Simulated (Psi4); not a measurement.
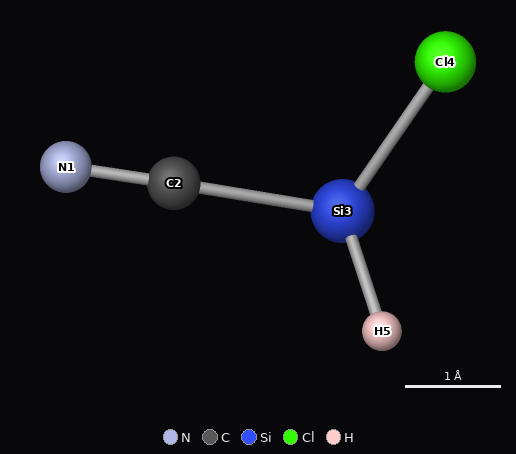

The structure as given in the input (ball-and-stick view, seen on its broad side; atoms are numbered from 1 in the order of the input). Bond lengths as drawn: Cl–Si 2.03 Å, C–N 1.15 Å, C–Si 1.83 Å and H–Si 1.48 Å.

## Single-point calculation of CHClNSi

- system: CHClNSi, multiplicity 2, SMILES N#C[SiH]Cl
- method: B2PLYP/def2-TZVPPD, UKS (Psi4 1.11)

The geometry comes from this level: PBE0-D4/def2-TZVP.

Input (job.py):
```python
import psi4

psi4.set_memory(1600000000)
psi4.set_num_threads(1)
psi4.core.set_output_file('run.log', False)

molecule = psi4.geometry("""
0 2
N     -2.58930274     0.24660926    -3.45347449
C     -1.42882192     0.01417295    -1.62138501
Si     0.19917713    -0.58600407     1.37950007
Cl     3.85523027    -1.53200097     0.65573497
H      0.05801459     1.71776105     2.96138981
units bohr
symmetry c1
""")

psi4.set_options({
    'reference': 'uks',
    'puream': True,
    'scf_type': 'df',
    'dft_radial_points': 99,
    'dft_spherical_points': 590,
    'num_frozen_docc': 12,
    'maxiter': 150,
})

e = psi4.energy('b2plyp/def2-TZVPPD')
print(f'b2plyp/def2-TZVPPD energy: {e:.10f} Eh')
```

Run on 1 thread of Intel Xeon (Granite Rapids), 64 GiB of memory available, shared host.

Run as:
```bash
python job.py
```

Output:
```
=> Loading Basis Set <=

    Name: DEF2-TZVPPD
    Role: ORBITAL
    Keyword: BASIS

         ---------------------------------------------------------
                                   SCF
                              UKS Reference
                        1 Threads,   1525 MiB Core
         ---------------------------------------------------------

  ==> Geometry <==

    Molecular point group: c1
    Full point group: C1

    Geometry (in Bohr), charge = 0, multiplicity = 2:

       Center              X                  Y                   Z               Mass
    ------------   -----------------  -----------------  -----------------  -----------------
         N           -3.556876828086     0.964869922744    -3.416714078410    14.003074004430
         C           -2.396396008086     0.732433612744    -1.584624598410    12.000000000000
         SI          -0.768396958086     0.132256592744     1.416260481590    27.976926534650
         CL           2.887656181914    -0.813740307256     0.692495381590    34.968852682000
         H           -0.909559498086     2.436021712744     2.998150221590     1.007825032230

  Running in c1 symmetry.

  Rotational constants: A =      0.44657  B =      0.08033  C =      0.06879 [cm^-1]
  Rotational constants: A =  13387.95078  B =   2408.22712  C =   2062.30139 [MHz]
  Nuclear repulsion =  165.292693062984711

  Charge       = 0
  Multiplicity = 2
  Electrons    = 45
  Nalpha       = 23
  Nbeta        = 22

  ==> Algorithm <==

  SCF Algorithm Type is DF.
  DIIS enabled.
  MOM disabled.
  Fractional occupation disabled.
  Guess Type is SAD.
  Energy threshold   = 1.00e-06
  Density threshold  = 1.00e-06
  Integral threshold = 1.00e-12

  ==> Primary Basis <==

  Basis Set: DEF2-TZVPPD
    Blend: DEF2-TZVPPD
    Number of shells: 66
    Number of basis functions: 190
    Number of Cartesian functions: 217
    Spherical Harmonics?: true
    Max angular momentum: 3

  ==> DFT Potential <==

   => LibXC <=

    Version 7.1.2

   => Composite Functional: B2PLYP <=

    B2PLYP Double Hybrid Exchange-Correlation Functional

    Deriv               =              1
    GGA                 =           TRUE
    Meta                =          FALSE

    Exchange Hybrid     =           TRUE
    MP2 Hybrid          =           TRUE

   => Exchange Functionals <=

    0.4700     XC_GGA_X_B88

   => Exact (HF) Exchange <=

    0.5300               HF

   => Correlation Functionals <=

    0.7300     XC_GGA_C_LYP

   => MP2 Correlation <=

    0.2700       MP2

   => LibXC Density Thresholds  <==

    XC_GGA_C_LYP:  1.00E-14
    XC_GGA_X_B88:  1.00E-15

   => Molecular Quadrature <=

    Radial Scheme          =       TREUTLER
    Pruning Scheme         =           NONE
    Nuclear Scheme         =       TREUTLER

    Blocking Scheme        =         OCTREE
    BS radius alpha        =              1
    Pruning alpha          =              1
    Radial Points          =             99
    Spherical Points       =            590
    Total Points           =         282670
    Total Blocks           =           2173
    Max Points             =            256
    Max Functions          =            181
    Weights Tolerance      =       1.00E-15

   => Loading Basis Set <=

    Name: (DEF2-TZVPPD AUX)
    Role: JKFIT
    Keyword: DF_BASIS_SCF

  ==> Integral Setup <==

  DFHelper Memory: AOs need 0.120 GiB; user supplied 0.120 GiB.
  SCF_SUBTYPE=INCORE selected. In-core MEM_DF algorithm will be used.
  Using in-core AOs.

  ==> MemDFJK: Density-Fitted J/K Matrices <==

    J tasked:                   Yes
    K tasked:                   Yes
    wK tasked:                   No
    Memory [MiB]:               122
    Algorithm:                 Core
    Schwarz Cutoff:           1E-12
    Mask sparsity (%):       3.4294
    Fitting Condition:        1E-10

   => Auxiliary Basis Set <=

  Basis Set: (DEF2-TZVPPD AUX)
    Blend: DEF2-UNIVERSAL-JKFIT
    Number of shells: 132
    Number of basis functions: 426
    Number of Cartesian functions: 512
    Spherical Harmonics?: true
    Max angular momentum: 4

  Cached 50.0% of DFT collocation blocks in 0.567 [GiB].

  Minimum eigenvalue in the overlap matrix is 9.1809814661E-05.
  Reciprocal condition number of the overlap matrix is 1.1308750150E-05.
    Using symmetric orthogonalization.

  ==> Pre-Iterations <==

  SCF Guess: Superposition of Atomic Densities via on-the-fly atomic UHF (no occupation information).

   -------------------------
    Irrep   Nso     Nmo
   -------------------------
     A        190     190
   -------------------------
    Total     190     190
   -------------------------

  ==> Iterations <==

                           Total Energy        Delta E     RMS |[F,P]|

   @DF-UKS iter SAD:  -841.93269770955123   -8.41933e+02   0.00000e+00
   @DF-UKS iter   1:  -842.49315586148930   -5.60458e-01   3.13250e-03 DIIS/ADIIS
   @DF-UKS iter   2:  -842.39454932754802    9.86065e-02   3.80155e-03 DIIS/ADIIS
   @DF-UKS iter   3:  -842.65870317961640   -2.64154e-01   9.69046e-04 DIIS/ADIIS
   @DF-UKS iter   4:  -842.67354748259447   -1.48443e-02   3.18814e-04 DIIS/ADIIS
   @DF-UKS iter   5:  -842.67585961971315   -2.31214e-03   7.56709e-05 DIIS
   @DF-UKS iter   6:  -842.67612103121178   -2.61411e-04   2.48597e-05 DIIS
   @DF-UKS iter   7:  -842.67616365716344   -4.26260e-05   9.49120e-06 DIIS
   @DF-UKS iter   8:  -842.67616821640308   -4.55924e-06   3.83619e-06 DIIS
   @DF-UKS iter   9:  -842.67616977416219   -1.55776e-06   2.32861e-06 DIIS
   @DF-UKS iter  10:  -842.67617039768732   -6.23525e-07   1.62842e-06 DIIS
   @DF-UKS iter  11:  -842.67617082249228   -4.24805e-07   1.04584e-06 DIIS
   @DF-UKS iter  12:  -842.67617107896899   -2.56477e-07   4.93727e-07 DIIS
  Energy and wave function converged.

  ==> Post-Iterations <==

   Electrons on quadrature grid:
      Nalpha   =   23.0000003209 ; deviation = 3.209e-07
      Nbeta    =   22.0000002074 ; deviation = 2.074e-07
      Ntotal   =   45.0000005283 ; deviation = 5.283e-07

   @Spin Contamination Metric:   7.075277456E-03
   @S^2 Expected:                7.500000000E-01
   @S^2 Observed:                7.570752775E-01
   @S   Expected:                5.000000000E-01
   @S   Observed:                5.000000000E-01

    Orbital Energies [Eh]
    ---------------------

    Alpha Occupied:

       1A   -102.938116     2A    -67.320480     3A    -14.872888
       4A    -10.657355     5A     -9.944762     6A     -7.583230
       7A     -7.579988     8A     -7.579016     9A     -5.716120
      10A     -3.974332    11A     -3.969069    12A     -3.967359
      13A     -1.059627    14A     -0.979424    15A     -0.702801
      16A     -0.548956    17A     -0.493735    18A     -0.468397
      19A     -0.453508    20A     -0.427984    21A     -0.421960
      22A     -0.413445    23A     -0.306352

    Alpha Virtual:

      24A     -0.010290    25A      0.019662    26A      0.023605
      27A      0.040917    28A      0.052406    29A      0.056620
      30A      0.066478    31A      0.078685    32A      0.094630
      33A      0.105605    34A      0.127081    35A      0.134500
      36A      0.146769    37A      0.153990    38A      0.156495
      39A      0.177933    40A      0.188598    41A      0.202591
      42A      0.219744    43A      0.223638    44A      0.232470
      45A      0.236224    46A      0.251228    47A      0.257816
      48A      0.274761    49A      0.283315    50A      0.290982
      51A      0.302387    52A      0.315052    53A      0.343474
      54A      0.356819    55A      0.370875    56A      0.390892
      57A      0.402373    58A      0.424275    59A      0.437681
      60A      0.452402    61A      0.469228    62A      0.491758
      63A      0.501847    64A      0.505815    65A      0.521854
      66A      0.536933    67A      0.556688    68A      0.576609
      69A      0.582241    70A      0.601828    71A      0.619011
      72A      0.643514    73A      0.645169    74A      0.671200
      75A      0.695440    76A      0.699555    77A      0.724515
      78A      0.733453    79A      0.763550    80A      0.771702
      81A      0.788530    82A      0.796916    83A      0.838439
      84A      0.881853    85A      0.925848    86A      0.947430
      87A      0.970075    88A      0.980857    89A      1.034400
      90A      1.051974    91A      1.072420    92A      1.108751
      93A      1.138474    94A      1.175938    95A      1.221999
      96A      1.249632    97A      1.262077    98A      1.289881
      99A      1.349145   100A      1.369872   101A      1.430320
     102A      1.484696   103A      1.493996   104A      1.520555
     105A      1.540894   106A      1.546456   107A      1.564702
     108A      1.611198   109A      1.654822   110A      1.755698
     111A      1.761958   112A      1.791664   113A      1.826240
     114A      1.946601   115A      1.975522   116A      1.991848
     117A      2.033658   118A      2.045937   119A      2.054970
     120A      2.081826   121A      2.111636   122A      2.177015
     123A      2.195091   124A      2.200474   125A      2.262917
     126A      2.338910   127A      2.459009   128A      2.470840
     129A      2.516651   130A      2.537489   131A      2.562259
     132A      2.605033   133A      2.673771   134A      2.706387
     135A      2.718804   136A      2.776941   137A      2.778392
     138A      2.904531   139A      2.998335   140A      3.025055
     141A      3.056557   142A      3.226652   143A      3.234429
     144A      3.253852   145A      3.303529   146A      3.411601
     147A      3.439346   148A      3.481494   149A      3.525428
     150A      3.569040   151A      3.648075   152A      3.710441
     153A      3.772894   154A      3.888867   155A      4.094750
     156A      4.097933   157A      4.115589   158A      4.171051
     159A      4.333716   160A      4.594807   161A      4.623829
     162A      4.652608   163A      4.673087   164A      4.707822
     165A      4.732755   166A      4.872576   167A      4.874375
     168A      5.111322   169A      5.227492   170A      5.285563
     171A      5.321379   172A      5.685935   173A      5.725249
     174A      5.760032   175A      6.012893   176A      6.427667
     177A      6.741801   178A      7.063090   179A      8.363769
     180A      8.368068   181A      8.413385   182A      8.429956
     183A      8.477731   184A     11.100380   185A     11.161778
     186A     11.396924   187A     12.169263   188A     23.348169
     189A     25.625668   190A     32.851918

    Beta Occupied:

       1A   -102.937071     2A    -67.315428     3A    -14.869831
       4A    -10.657894     5A     -9.943805     6A     -7.581589
       7A     -7.578468     8A     -7.577525     9A     -5.709555
      10A     -3.965777    11A     -3.964238    12A     -3.958855
      13A     -1.053478    14A     -0.972904    15A     -0.684020
      16A     -0.538279    17A     -0.484261    18A     -0.462640
      19A     -0.435846    20A     -0.418349    21A     -0.416037
      22A     -0.409851

    Beta Virtual:

      23A     -0.089823    24A     -0.001225    25A      0.025769
      26A      0.036393    27A      0.046306    28A      0.055811
      29A      0.061357    30A      0.073428    31A      0.081249
      32A      0.095467    33A      0.115134    34A      0.127219
      35A      0.137158    36A      0.152961    37A      0.155320
      38A      0.171538    39A      0.179119    40A      0.192923
      41A      0.206294    42A      0.222205    43A      0.230300
      44A      0.235826    45A      0.238924    46A      0.256047
      47A      0.264470    48A      0.277558    49A      0.284637
      50A      0.292804    51A      0.305420    52A      0.319981
      53A      0.345641    54A      0.364745    55A      0.373261
      56A      0.398555    57A      0.409332    58A      0.431303
      59A      0.449885    60A      0.461410    61A      0.477034
      62A      0.492027    63A      0.507493    64A      0.510686
      65A      0.523887    66A      0.540533    67A      0.561225
      68A      0.581178    69A      0.587694    70A      0.606809
      71A      0.622097    72A      0.646556    73A      0.650363
      74A      0.677189    75A      0.699734    76A      0.707235
      77A      0.727579    78A      0.741657    79A      0.766176
      80A      0.774637    81A      0.791780    82A      0.801789
      83A      0.841629    84A      0.886319    85A      0.929307
      86A      0.950830    87A      0.973061    88A      0.992061
      89A      1.041756    90A      1.062876    91A      1.081718
      92A      1.117533    93A      1.153529    94A      1.187249
      95A      1.235672    96A      1.261727    97A      1.274970
      98A      1.299114    99A      1.361493   100A      1.386992
     101A      1.440893   102A      1.498868   103A      1.504163
     104A      1.530075   105A      1.548073   106A      1.553152
     107A      1.570963   108A      1.621851   109A      1.657729
     110A      1.758005   111A      1.760922   112A      1.791391
     113A      1.832593   114A      1.951230   115A      1.978154
     116A      1.997558   117A      2.035864   118A      2.049082
     119A      2.058219   120A      2.083198   121A      2.114589
     122A      2.178535   123A      2.198577   124A      2.203407
     125A      2.266247   126A      2.342609   127A      2.463768
     128A      2.473214   129A      2.518649   130A      2.541694
     131A      2.563896   132A      2.607962   133A      2.678945
     134A      2.711860   135A      2.723259   136A      2.774693
     137A      2.775974   138A      2.909665   139A      2.999469
     140A      3.027470   141A      3.059501   142A      3.224106
     143A      3.231152   144A      3.253557   145A      3.305372
     146A      3.416087   147A      3.444803   148A      3.483148
     149A      3.527256   150A      3.572215   151A      3.654623
     152A      3.714022   153A      3.776012   154A      3.894625
     155A      4.101692   156A      4.104666   157A      4.123615
     158A      4.178541   159A      4.336002   160A      4.602504
     161A      4.629262   162A      4.658999   163A      4.678094
     164A      4.713552   165A      4.739439   166A      4.881227
     167A      4.882997   168A      5.115919   169A      5.234192
     170A      5.287792   171A      5.326603   172A      5.690007
     173A      5.728347   174A      5.761647   175A      6.015307
     176A      6.446472   177A      6.746792   178A      7.066536
     179A      8.364694   180A      8.369158   181A      8.414706
     182A      8.430370   183A      8.478572   184A     11.103359
     185A     11.162553   186A     11.398951   187A     12.175697
     188A     23.347988   189A     25.627045   190A     32.854309

    Final Occupation by Irrep:
              A
    DOCC [    22 ]
    SOCC [     1 ]
    NA   [    23 ]
    NB   [    22 ]

  @DF-UKS Final Energy:  -842.67617107896899

   => Energetics <=

    Nuclear Repulsion Energy =            165.2926930629847107
    One-Electron Energy =               -1490.5244319885771347
    Two-Electron Energy =                 512.0623911790752345
    DFT Exchange-Correlation Energy =     -29.5068233324517877
    Empirical Dispersion Energy =           0.0000000000000000
    VV10 Nonlocal Energy =                  0.0000000000000000
    Total Energy =                       -842.6761710789689914

  UHF NO Occupations:
  HONO-2 :   21  A 1.9993262
  HONO-1 :   22  A 1.9975741
  HONO-0 :   23  A 1.0000000
  LUNO+0 :   24  A 0.0024259
  LUNO+1 :   25  A 0.0006738
  LUNO+2 :   26  A 0.0002010
  LUNO+3 :   27  A 0.0000735

Computation Completed

Properties will be evaluated at   0.000000,   0.000000,   0.000000 [a0]

Properties computed using the SCF density matrix

 Multipole Moments:

 ------------------------------------------------------------------------------------
     Multipole            Electronic (a.u.)      Nuclear  (a.u.)        Total (a.u.)
 ------------------------------------------------------------------------------------

 L = 1.  Multiply by 2.5417464519 to convert [e a0] to [Debye]
 Dipole X            :          2.2043980           -1.8534757            0.3509223
 Dipole Y            :         -1.6696912            1.6027199           -0.0669713
 Dipole Z            :         -0.0045315            1.1734723            1.1689408
 Magnitude           :                                                    1.2223151

 ------------------------------------------------------------------------------------

	total time  =         23 seconds =       0.38 minutes

   => Loading Basis Set <=

    Name: (DEF2-TZVPPD AUX)
    Role: RIFIT
    Keyword: DF_BASIS_MP2

	 --------------------------------------------------------
	                          DF-MP2
	      2nd-Order Density-Fitted Moller-Plesset Theory
	              UMP2 Wavefunction,   1 Threads

	 --------------------------------------------------------

	 --------------------------------------------------------
	                 NBF =   190, NAUX =   501
	 --------------------------------------------------------
	   CLASS    FOCC     OCC    AOCC    AVIR     VIR    FVIR
	   ALPHA      12      23      11     167     167       0
	    BETA      12      22      10     168     168       0
	 --------------------------------------------------------

	-----------------------------------------------------------
	 ==================> DF-MP2 Energies <====================
	-----------------------------------------------------------
	 Reference Energy          =    -842.6761710789689914 [Eh]
	 Singles Energy            =      -0.0000000000000000 [Eh]
	 Same-Spin Energy          =      -0.1949340003240465 [Eh]
	 Opposite-Spin Energy      =      -0.5731004557810361 [Eh]
	 Correlation Energy        =      -0.7680344561050825 [Eh]
	 Total Energy              =    -843.4442055350740475 [Eh]
	-----------------------------------------------------------
	 ================> DF-SCS-MP2 Energies <==================
	-----------------------------------------------------------
	 SCS Same-Spin Scale       =       0.3333333333333333 [-]
	 SCS Opposite-Spin Scale   =       1.2000000000000000 [-]
	 SCS Same-Spin Energy      =      -0.0649780001080155 [Eh]
	 SCS Opposite-Spin Energy  =      -0.6877205469372433 [Eh]
	 SCS Correlation Energy    =      -0.7526985470452587 [Eh]
	 SCS Total Energy          =    -843.4288696260142615 [Eh]
	-----------------------------------------------------------

    B2PLYP Energy Summary
    ---------------------
    DFT Reference Energy                  =  -842.6761710789689914
    Scaled MP2 Correlation                =    -0.2073693031483723
    @Final double-hybrid DFT total energy =  -842.8835403821174168

	total time  =          1 seconds =       0.02 minutes
```

Standard output:
```
b2plyp/def2-TZVPPD energy: -842.8835403821 Eh
```

Results in brief:

| quantity | value |
| --- | --- |
| outcome | converged |
| total energy | −842.883540 hartree |
| SCF energy | −842.676171 hartree |
| basis functions | 190 |
| ⟨S²⟩ | 0.757 |
| wall time | 25 s |
| peak memory | 0.95 GiB |
